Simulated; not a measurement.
## Electronic structure of C$_{4}$H$_{3}$F$_{3}$ (SMILES FC=CC(F)=CF) in real space

The calculation's input:

```
crystal:
  periodic: [false, false, false]
  atoms:
    - {symbol: F, position_ang: [-2.256417, 1.754291, 0.733469]}
    - {symbol: C, position_ang: [-1.624327, 0.751447, 0.129666]}
    - {symbol: C, position_ang: [-0.329934, 0.536406, 0.327008]}
    - {symbol: C, position_ang: [0.379929, -0.538410, -0.310806]}
    - {symbol: F, position_ang: [-0.340623, -1.324861, -1.127423]}
    - {symbol: C, position_ang: [1.670704, -0.830204, -0.174118]}
    - {symbol: F, position_ang: [2.453451, -0.096049, 0.619279]}
    - {symbol: H, position_ang: [-2.271838, 0.165088, -0.510033]}
    - {symbol: H, position_ang: [0.234122, 1.181563, 0.989120]}
    - {symbol: H, position_ang: [2.168033, -1.650370, -0.673363]}
basis:
  gaussian: {orbitals: def2-TZVPP}
hamiltonian: {xc: pbe0, dispersion: d4}
output: {orbitals: {seedname: orbitals}}
```

Launched as:

```sh
dft run in.yaml --threads 4 --pin off --events-out ev --progress --plain --max-ram 10444MiB
```

Geometry: PBE0-D4/def2-TZVP.

Theory: RKS PBE0-D4/def2-TZVPP.

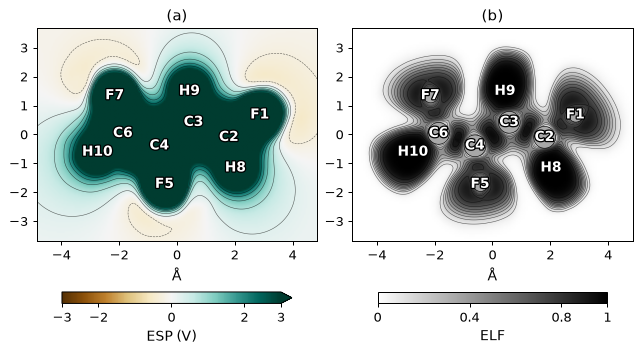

Figure 1. (a) electrostatic potential; (b) electron localisation function on the molecular plane. Grey discs cover the atomic cores in the ELF map.

Read the bonding off the picture.

Answer. The plane passes through F, C and H nuclei. C–C (1.33 Å): the ELF peaks at about 0.95 between the atoms: a multiple bond. C–F (1.33 Å): the ELF peaks at about 0.85 between the atoms, as expected for a shared but strongly polarised pair. C–H (1.08 Å): the ELF climbs to about 1 towards the hydrogen, as it does in any bond to H (a covalent bond by its length). C–C (1.44 Å): the ELF peaks at about 0.95 between the atoms (localised, covalent bonding). The ELF also peaks beside F5, F1 and F7, away from the bonds: lone-pair regions. In this plane, outside the dense part of the molecule, the potential is most negative (−0.5 V) near F1.

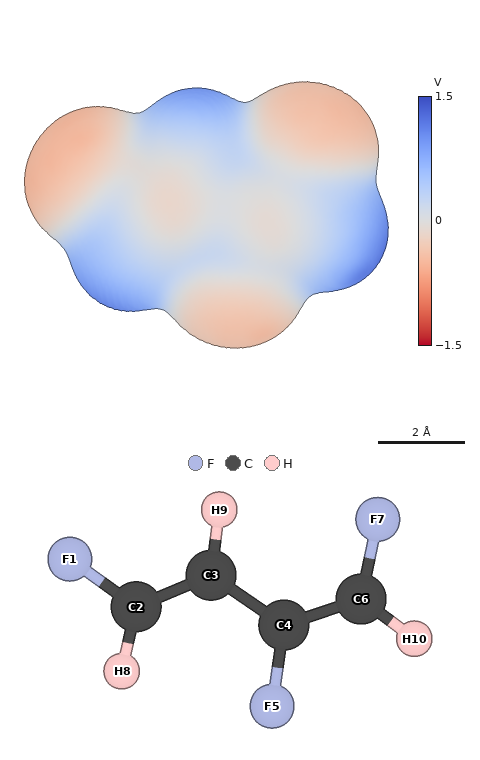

Figure 2. The molecular electrostatic potential painted on the density surface at 0.001 e/bohr³, seen across its widest extent; the colour scale runs from red (negative) to blue (positive). The bare structure is drawn below in the same view.

Which sites attract a positive test charge, and which a negative one?

Answer. A positive charge is drawn to the negative regions and a negative charge to the positive ones. The most negative region (about −0.5 V) lies over F1 and F7, the most positive (about +1.1 V) over H10.

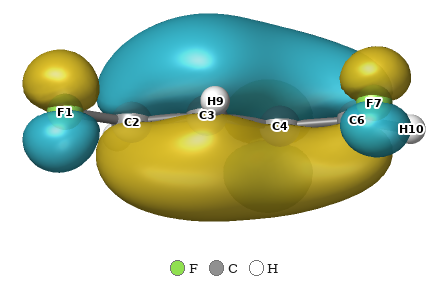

Figure 3. The HOMO−1 at ±0.08 Å⁻³ᐟ² (yellow and cyan are the two phases), seen from one side.

Where does this orbital lie, and at what energy?

Answer. By Hirshfeld shares it lies mainly on C3 (about 30 %), C4 (about 20 %), C2 (about 15 %), F5 (about 15 %), F1 (about 10 %) and C6 (about 5 %); it changes sign across the molecular plane (π type); π-bonding across C2–C3, C3–C4 and C4–C6; π-antibonding (a node) across F1–C2 and C4–F5. Its energy is −9.18 eV.

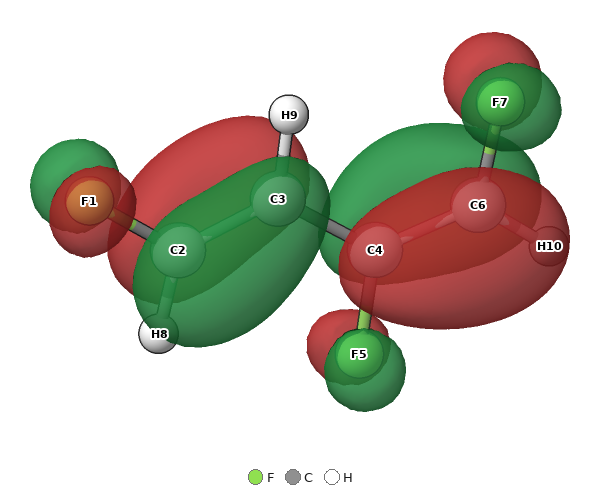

Figure 4. One frontier orbital at ±0.1 Å⁻³ᐟ² (green and red are the two phases), seen at a tilt.

Which orbital is it: HOMO or LUMO?

Answer. The HOMO, at −6.84 eV. Its weight (Hirshfeld) is mainly on C6 (about 25 %), C2 (about 20 %), C4 (about 20 %), C3 (about 15 %), F7 (about 10 %) and F1 (about 5 %); it changes sign across the molecular plane (π type); π-bonding across C2–C3 and C4–C6; π-antibonding (a node) across C3–C4 and C6–F7.

Run time: a run of the PBE0-D4/def2-TZVPP single point behind this (10 atoms in its input) took 2.9 s of wall time on 4 threads of Arm Neoverse V1. The host was shared with other jobs. The program was a development build.
